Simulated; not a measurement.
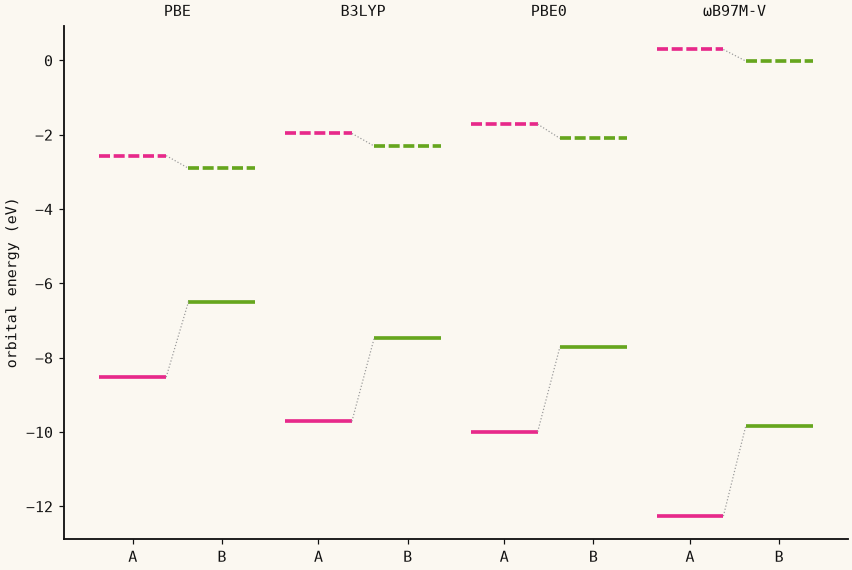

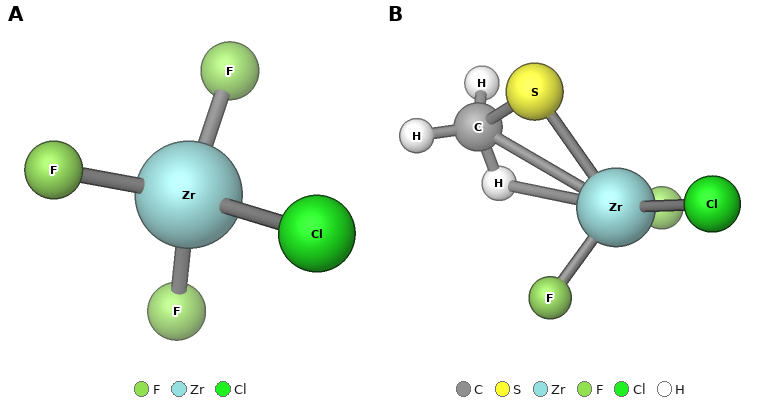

One change: A, ZrClF₃ (SMILES [F][Zr]([F])([F])[Cl]), becomes B, CH₃ClF₂SZr (SMILES C[S][Zr]([F])([F])[Cl]). F on Zr is replaced by CH₃S (bound through S). HOMO (solid) and LUMO (dashed) computed in def2-TZVPP at PBE0-D4/def2-TZVP geometries, both minima by their frequencies, gas phase. Empty levels above zero depend strongly on the basis.

Q: What does the change do to HOMO and LUMO?

A: PBE: the HOMO rises by 2.03 eV, the LUMO falls by 0.34 eV, and the separation goes from 5.96 to 3.59 eV. B3LYP: the HOMO rises by 2.24 eV, the LUMO falls by 0.34 eV, and the separation goes from 7.75 to 5.17 eV. PBE0: the HOMO rises by 2.29 eV, the LUMO falls by 0.38 eV, and the separation goes from 8.28 to 5.61 eV. ωB97M-V: the HOMO rises by 2.41 eV, the LUMO falls by 0.31 eV, and the separation goes from 12.56 to 9.84 eV.

Q: Do the functionals agree on the effect?

A: They agree on the direction for both levels; the HOMO shift lies between 2.03 and 2.41 eV and the LUMO shift between −0.38 and −0.31 eV, while the separations themselves differ by up to 6.6 eV between functionals.

Note: core potentials past krypton; one conformer of each flexible molecule.
